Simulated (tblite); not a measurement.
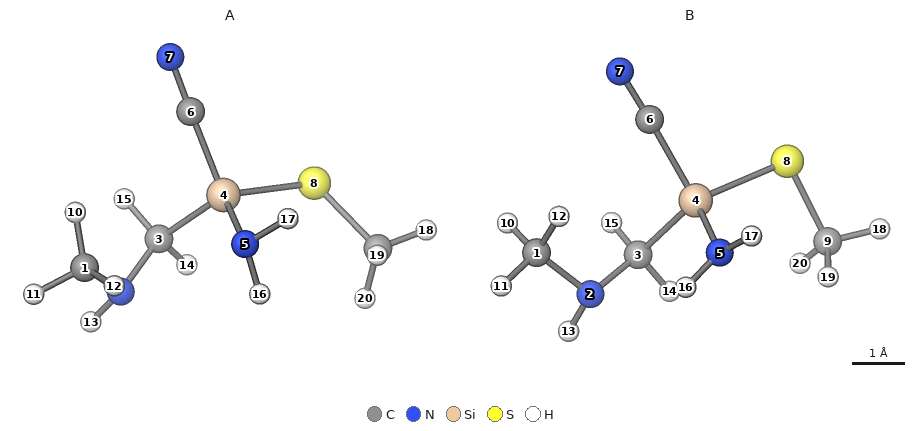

Two geometries of C$_{4}$H$_{11}$N$_{3}$SSi, drawn at one scale. One is the start of a relaxation, the other its converged end. A ball-and-stick model, seen at a tilt.

Computed with tblite, GFN2-xTB geometry optimisation, gas phase. 

### Which of the two is the end point?

Structure B is the relaxed one. Over 176 geometry steps the energy falls by 0.904 eV. The atom that moves furthest after the best rigid fit is H12 (1.46 Å). By element the largest moves are H 1.46 Å, S 0.71 Å, C 0.52 Å, N 0.51 Å, Si 0.36 Å. Near-neighbour distances that change, for instance: Si4–N5 1.810 → 1.715 Å, Si4–C6 1.795 → 1.875 Å, C3–Si4 1.843 → 1.907 Å, N5–H17 1.057 → 1.008 Å. Among the angles between lasting bonds that change: Si4–N5–H17 104.9° → 121.5°, Si4–S8–C9 110.8° → 99.9°, C3–Si4–S8 107.5° → 115.5°. Among other motions, groups turn about C1–N2 by about 40°, Si4–S8 by about 40°, C3–Si4 by about 25°. The run took 3 s on 1 thread of Arm Neoverse N1, on a shared host.
